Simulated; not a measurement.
# Run report: WS₂, single-point calculation

The run: single-point calculation of WS₂ (slab, 6 atoms in the cell). Method and program: DFT PBE+D3(BJ), scalar-relativistic, plane waves, PAW, PAW set soft_1, no spin polarisation.

Figures and captions count atoms from 1; the log counts them from 0 in places.

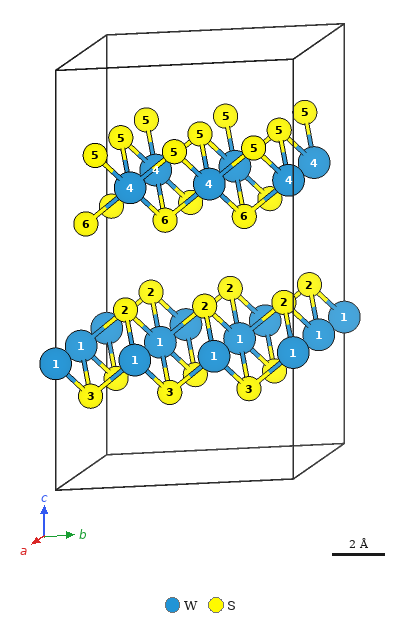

Fig. 1: The structure as given in the input (ball-and-stick view of the 2 × 3 repeat of the cell, with the vacuum cut short, seen slightly off an axis; atoms are numbered from 1 in the order of the input). An atom can appear more than once, as a periodic image. Near neighbours in the periodic cell (some may lie outside the picture): W has 6 S at 2.43 Å; S has 3 W at 2.43 Å.

Input file
```yaml
crystal:
  lattice:
    - [3.1686762431, 0.0, 0.0]
    - [-1.5843381216, 2.7441541229, 0.0]
    - [0.0, 0.0, 23.8714677022]
  atoms:
    - { symbol: W, position: [0.0, 0.0, 0.2552363768] }
    - { symbol: S, position: [0.3333333333, 0.6666666667, 0.3219631883] }
    - { symbol: S, position: [0.6666666667, 0.3333333333, 0.1885095653] }
    - { symbol: W, position: [-0.3333333333, 0.8333333333, 0.5369841912] }
    - { symbol: S, position: [0.0, 1.5, 0.6037110027] }
    - { symbol: S, position: [0.3333333333, 1.1666666667, 0.4702573797] }
basis:
  ecutwfc: 420
kpoints:
  mp_grid: { grid: [12, 12, 1] }
hamiltonian:
  xc: pbe
  pseudopotentials: { kind: paw, paw: { folder: soft_1 } }
  dispersion: d3bj
scf:
  occupations: { method: gaussian, width: 0.1 }
output:
  forces: true
  eigenvalues: true
  write_density: true
  write_potential: true
  elf: true
  volumetric_format: npy
efield:
  axis: 3
  dipole_correction: true
  ramp_width: 0.04
```

Hardware: 4 threads of Arm Neoverse N1, 98 GiB of memory available, shared host.

Command:
```bash
dft run input.yaml --threads 4 --pin off --max-ram 12288MiB --backend cpu --events-out ev --progress --plain --runs-dir out
```

What the program printed
```
Engine: dft, aarch64-unknown-linux-gnu
Pseudopotentials: kind: paw
Pseudopotential: W, paw, valence charge 14, recommended cutoff 420 eV (normal), [file]
Pseudopotential: S, paw, valence charge 6, recommended cutoff 420 eV (normal), [file]
Functional definition: PBE
  parameter kappa = 0.804
  parameter beta = 0.06672455060314922
  exchange = pbe_x(kappa = kappa, mu = beta*pi^2/3)
  correlation = pbe_c(beta = beta)
Crystal: 6 atoms, lattice volume = 207.570 Å³
Basis set: ecut = 420 eV, 4027 PW (Γ), exchange–correlation on 48×48×320 points (8 copies of the dense FFT grid, shifted against one another)
Bands: 32, of which v1, the nominal top of the filled ones, is band 26 counted from 1 (25 counted from 0)
Symmetry: 2 space group operations
k-points: 43 of 144 (time reversal used)
Non-local potential: W, projectors of the file, l = 0: 3, l = 1: 2, l = 2: 2, l = 3: 1
Non-local potential: S, projectors of the file, l = 0: 2, l = 1: 2, l = 2: 1
PAW form: soft (Blöchl's): semilocal exchange-correlation on the pseudo side does not see the compensation charge
PAW one-centre angular grid: W, 590 points (default); XC on 64 Gauss nodes
PAW one-centre angular grid: S, 110 points (default); XC on 64 Gauss nodes
Initial density: superposition of atomic densities (neutral atoms: chi_scale 0, normalization atom)
Initial wavefunctions: pseudopotential atomic-orbital guess
Functional: x = pbe(κ = 0.804, μ = 0.2195149727645171), c = pbe(β = 0.06672455060314922)
SCF iter   1: F=—  HF=-24386.187261 eV  |F-HF|=—  |Δ(HF+E_count)|=         —  Δρ=3.40e-2  dr2=2.89e0  ethr=3.10e-3  p=-0.000 e·Å  D=-1.64e-8 V/Å  ΔV_dip=0.00 eV  dr2_dipole=7.62e-6  V_vac-E_F(+/−)=5.86/5.86 eV  ⟨swp⟩=9.0  Hψ=8113  notcnv=0
efield: sawtooth ramp at fractional position 0.8761 (placed from the atoms, in the widest stretch of the axis that holds none; the zero of the levels goes with the place), width 0.0400; the density the first Hamiltonian is built on has a dipole p = -0.000 e·Å; the dipole correction subtracts the counter field D = -1.64e-8 V/Å, which shifts the + side's vacuum level by +0.00 eV against the − side's; the planar-averaged density in the ramp window peaks in size at 1.8e-7 e/Å³
preconditioner: auto → LDOS  [metal: Δε(μ)=0.021 eV  Ē_g=8.337 eV  σ=0.100 eV  W_gap=0.12  n_scr=16 (ndim 8)  ℏωp=15.5 eV  f_vac=0.442  D(μ)=4.14/eV (n_scr^D=14)  β→1.0]
SCF iter   2: F=—  HF=-24385.577005 eV  |F-HF|=—  |Δ(HF+E_count)|=   6.10e-1  Δρ=1.58e-2  dr2=1.07e0  ethr=3.10e-3  p=-0.000 e·Å  D=-2.51e-4 V/Å  ΔV_dip=0.01 eV  dr2_dipole=1.52e-4  V_vac-E_F(+/−)=4.44/4.44 eV  ⟨swp⟩=3.8  Hψ=4027  notcnv=0  defer=49
SCF iter   3: F=—  HF=-24385.362873 eV  |F-HF|=—  |Δ(HF+E_count)|=   2.14e-1  Δρ=4.77e-3  dr2=5.84e-2  ethr=2.07e-3  p=0.000 e·Å  D=7.83e-6 V/Å  ΔV_dip=-0.00 eV  dr2_dipole=2.76e-4  V_vac-E_F(+/−)=5.00/5.00 eV  ⟨swp⟩=2.9  Hψ=2614  notcnv=0  defer=49
SCF iter   4: F=—  HF=-24385.346479 eV  |F-HF|=—  |Δ(HF+E_count)|=   1.64e-2  Δρ=1.09e-3  dr2=3.45e-3  ethr=1.12e-4  p=-0.000 e·Å  D=-1.43e-4 V/Å  ΔV_dip=0.00 eV  dr2_dipole=6.34e-5  V_vac-E_F(+/−)=4.88/4.88 eV  ⟨swp⟩=2.9  Hψ=2705  notcnv=0  defer=49
SCF iter   5: F=—  HF=-24385.346098 eV  |F-HF|=—  |Δ(HF+E_count)|=   3.82e-4  Δρ=1.67e-4  dr2=4.38e-5  ethr=6.64e-6  p=0.000 e·Å  D=6.10e-5 V/Å  ΔV_dip=-0.00 eV  dr2_dipole=8.86e-7  V_vac-E_F(+/−)=4.87/4.87 eV  ⟨swp⟩=2.3  Hψ=2563  notcnv=0  defer=49
SCF iter   6: F=—  HF=-24385.345957 eV  |F-HF|=—  |Δ(HF+E_count)|=   1.41e-4  Δρ=2.94e-5  dr2=1.82e-6  ethr=8.42e-8  p=-0.000 e·Å  D=-2.02e-5 V/Å  ΔV_dip=0.00 eV  dr2_dipole=1.90e-7  V_vac-E_F(+/−)=4.87/4.87 eV  ⟨swp⟩=3.4  Hψ=3243  notcnv=0  defer=49
SCF iter   7: F=—  HF=-24385.345958 eV  |F-HF|=—  |Δ(HF+E_count)|=   7.25e-7  Δρ=8.53e-6  dr2=2.09e-7  ethr=3.51e-9  p=0.000 e·Å  D=5.13e-6 V/Å  ΔV_dip=-0.00 eV  dr2_dipole=1.40e-8  V_vac-E_F(+/−)=4.87/4.87 eV  ⟨swp⟩=2.0  Hψ=2397  notcnv=0  defer=49
SCF iter   8: F=-24385.345958 eV  HF=-24385.345958 eV  |F-HF|=9.28e-9  |Δ(HF+E_count)|=   9.14e-8  Δρ=2.91e-6  dr2=2.30e-8  ethr=1.92e-10  p=-0.000 e·Å  D=-2.02e-6 V/Å  ΔV_dip=0.00 eV  dr2_dipole=8.15e-10  V_vac-E_F(+/−)=4.87/4.87 eV  ⟨swp⟩=18.8  Hψ=13469  notcnv=0
SCF 1 converged in 8 iterations: F = -24385.345958 eV  dr2 = 2.30e-8
  greatest PAW one-centre occupation: 0.999 electrons in one spin orbital (limit 2), on the W atom at site 0 (counted from 0), in its partial waves of l = 0
WARN: The input density's exchange-correlation potential varies sharply where the density is thin. Do not read a vacuum level from v_tot or v_xc, or from such a field of the output density. On a cell that repeats whose density bears no net charge and no dipole along the vacuum's axis use v_es (v_loc + v_h of the components); under efield.dipole_correction with no amplitude use v_es + v_field, which holds any external_charges[].barrier, or the levels of the report's work_function block, which leave it out; under a non-zero efield.amplitude the vacuum is tilted and has no level; on a cell that repeats and bears such a dipole with no correction it is tilted too, and efield.dipole_correction with no amplitude gives each side of its ramp a level where efield: is served; in a cell that repeats whose density bears a net charge (total_charge, or a fill off its count) it is curved and has none; of a slab under crystal.periodic whose density bears no net charge use v_es, which has a level on each side, short of where the two are joined; of another it falls or rises all the way out and has none; of a slab beside external_charges read slab_vacuum_level instead, which it has where they leave it neutral. The grid or the basis barely resolves most such structure, and the values can differ between equally converged runs; as a rule a tighter scf.convergence.dr2_threshold does not remove it. Where the density itself ripples (under the LDA too) a higher basis.ecutwfc lessens it. The files hold the spikes' plane waves up to the density's cutoff. Files: v_tot and the like, and their columns of v_z.tsv (output.write_potential); v_xc and the like, and their columns of v_comp_z.tsv (output.write_potential_components); where files of the output density stand in their place, no point of their own thin density is over the threshold below, and this is of outcome.potential() and, of a run that writes arrays (npy), the arrays of these names. Measured: with its Gaussian average of σ = 0.25 Å subtracted twice, the exchange-correlation potential is over 0.1 eV at 24 of the grid points where the equally averaged density (valence and model cores) is under 1e-3 e/Å³, and 0.143 eV at the most among them, at an averaged density of 9.8e-8 e/Å³. See output.write_potential in the manual, Limitations
SCF converged after 8 iterations
Free energy (F): -24385.345958 eV
Harris-Foulkes:  -24385.345958 eV  (|F-HF|=9.28e-9)
Internal energy: -24385.328161 eV  (E = F + TS)
E sigma→0 (E₀):  -24385.337059 eV
Entropy (-TS):   -0.017797 eV (-2.966 meV/atom)
Fermi energy:    3.742941 eV
Dipole field:    D = 0.000036 V/Å  (p = 0.000041 e·Å, saw-weighted, corrected)
Work function:   Φ+ = 4.8741 eV   Φ− = 4.8749 eV
Levels:          The Fermi level and band energies are counted from a zero that moves with the ramp; work functions are not
--- Per-component energies (eV) ---
  E_band       = -797.719110
  E_kinetic    = 1267.142240
  E_local      = -29862.159015  (includes V_loc(G=0)·N_el)
  E_nonlocal   = 87.886037
  E_hartree    = 14432.556264
  E_xc         = -890.609889
  E_vxc        = -793.139348  (∫ρ·V_xc dr)
  E_paw        = -19589.410798  (= ΣΔE_a)
  E_vpaw       = -362.565413  (= ΣTr[D̂ρ^β])
  E_aug_tail   = 0.000310  (compensation charges beyond the density's cutoff)
  E_efield     = 0.000000  (sawtooth field / dipole correction)
  E_vefield    = 0.000000  (∫n·V_field dr)
  E_ewald      = 10171.348244
  E_disp       = -2.081553  (pairwise vdW)
  E_smearing   = -0.017797  (= −TS)
  E_closure    = -0.000000  (closes the sum)
  Σ components = -24385.345958   (vs F -24385.345958, Δ=0.00e0)
--- Forces (eV/Å), atoms counted from 1 ---
  atom   1  W      0.00390058     0.00225200     0.04545251
  atom   2  S      0.00314302     0.00181462     0.12301015
  atom   3  S     -0.00347423    -0.00200585    -0.02206919
  atom   4  W     -0.00390071    -0.00225208    -0.04546248
  atom   5  S      0.00347431     0.00200590     0.02204287
  atom   6  S     -0.00314299    -0.00181461    -0.12303851
  max |Σ_I F_I| component: 6.47e-5 eV/Å
--- Band table (eV; the first three rows and the last of 43) ---
  k-point 0: bands = ["-71.1680", "-71.1680", "-35.3327", "-35.3327", "-35.3025", "-35.3025", "-35.3012", "-35.3012", "-11.8381", "-11.7972", "-10.3698", "-10.2938", "-3.6109", "-3.3656", "-0.3441", "-0.3429", "-0.3413", "-0.3394", "0.0937", "0.7057", "2.5507", "2.9768", "2.9778", "2.9786", "2.9786", "2.9844", "3.2924", "3.3027", "3.3131", "3.3239", "7.1395", "7.1594"]
  k-point 1: bands = ["-71.1668", "-71.1668", "-35.3285", "-35.3285", "-35.3251", "-35.3251", "-35.3077", "-35.3077", "-11.7159", "-11.6749", "-10.3334", "-10.2602", "-3.4590", "-3.2141", "-0.9023", "-0.7744", "-0.2733", "-0.2733", "0.5504", "1.0057", "1.9986", "2.0174", "2.3978", "2.3978", "2.6298", "2.9206", "3.6897", "3.8157", "3.8769", "3.8771", "6.8184", "6.8271"]
  k-point 2: bands = ["-71.1635", "-71.1635", "-35.3897", "-35.3897", "-35.3228", "-35.3228", "-35.3166", "-35.3166", "-11.3665", "-11.3255", "-10.2298", "-10.1649", "-3.0346", "-2.7946", "-1.5512", "-1.4055", "-0.1357", "-0.1357", "0.4358", "0.5066", "1.0482", "1.3639", "1.8408", "1.8409", "2.4898", "2.6760", "3.9462", "4.2010", "4.4132", "4.4133", "6.3612", "6.5021"]
  k-point 42: bands = ["-71.1501", "-71.1501", "-35.6473", "-35.6472", "-35.3830", "-35.3830", "-35.2683", "-35.2683", "-9.9994", "-9.9672", "-9.1661", "-9.1212", "-3.9523", "-3.9219", "-1.9255", "-1.8588", "-1.5719", "-1.4119", "-0.5375", "-0.5248", "0.3731", "0.6597", "1.3968", "1.5004", "1.8438", "1.8819", "5.5247", "5.5248", "6.0697", "6.1918", "7.4979", "7.6030"]
```

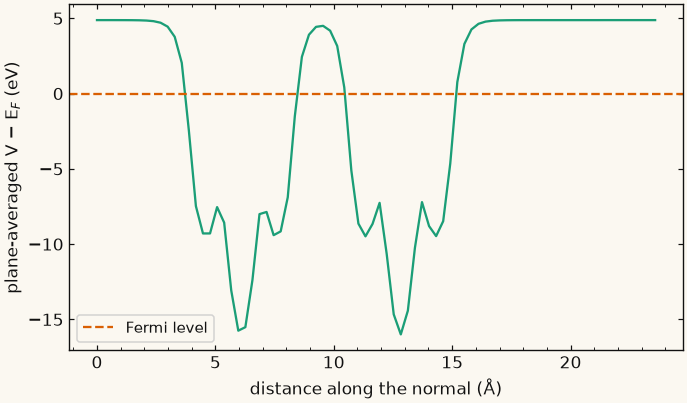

Fig. 2: Plane average of the electrostatic potential energy of an electron across the cell, from the Fermi level. The vacuum level lies 4.87 eV above the Fermi level.

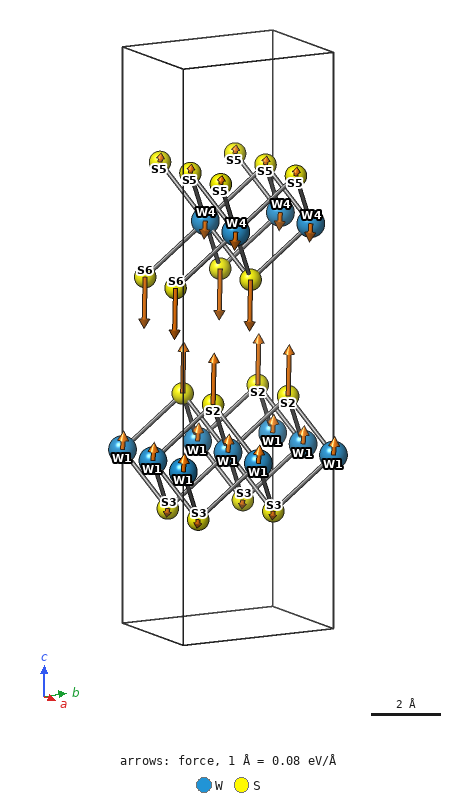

Fig. 3: Forces on the atoms as orange arrows (ball-and-stick view of the 2 × 2 repeat of the cell, with the vacuum cut short, seen slightly off an axis; atoms are numbered from 1 in the order of the input). The largest act on S2, S6 (0.12 eV/Å); W1, W4 (0.05 eV/Å). The geometry is not a stationary point of this energy.

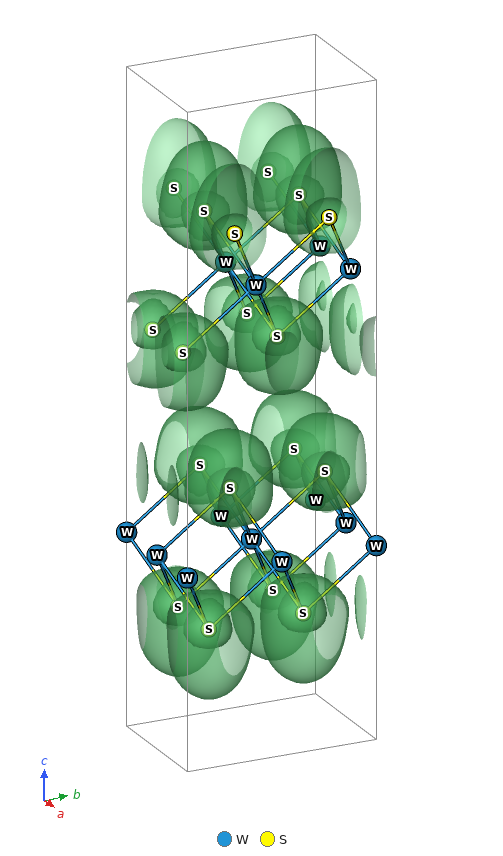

Fig. 4: Isosurface of the electron localisation function at 0.7 (green), seen slightly off an axis. Core shells and regions of very low density are left out. Sticks mark near contacts. Values along the shortest contacts: W–S (2.43 Å): the ELF is about 0.40 at the midpoint. In a PAW calculation such maps are meaningful between the atoms, not at the nuclei.

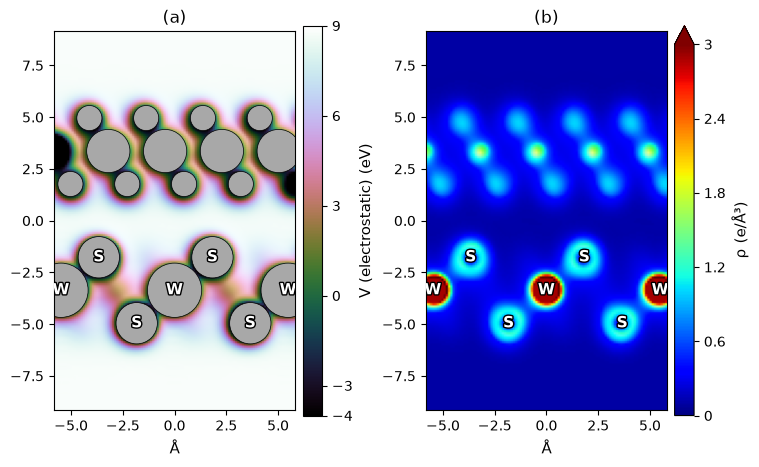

Fig. 5: (a) electrostatic potential (local pseudopotential plus Hartree) felt by an electron; (b) valence pseudo-density on the (110) plane of the calculation cell, a cut from vacuum to vacuum. Grey discs, where drawn, cover atomic cores. Atoms in the plane: W and S. W–S (2.43 Å): the density is about 0.58 e/Å³ at the midpoint. The density dies away to nearly zero in the vacuum.

Summary

```json
{"quantity": "outcome", "value": "converged"}
{"quantity": "electrons treated", "value": "52"}
{"quantity": "free energy", "value": "−24385.3460 eV"}
{"quantity": "work function, top face", "value": "4.87 eV"}
{"quantity": "work function, bottom face", "value": "4.87 eV"}
{"quantity": "Fermi energy", "value": "3.743 eV"}
{"quantity": "gap on the k-point mesh", "value": "none (metallic)"}
{"quantity": "work function (upper face)", "value": "4.87 eV"}
{"quantity": "largest force (length of the vector)", "value": "0.123 eV/Å"}
{"quantity": "wall time", "value": "15 s (CPU time 59 s)"}
{"quantity": "peak memory", "value": "0.6 GiB"}
```

The program warns: the exchange-correlation potential is rough where the density is thin. Spin–orbit coupling is left out, which matters for W.
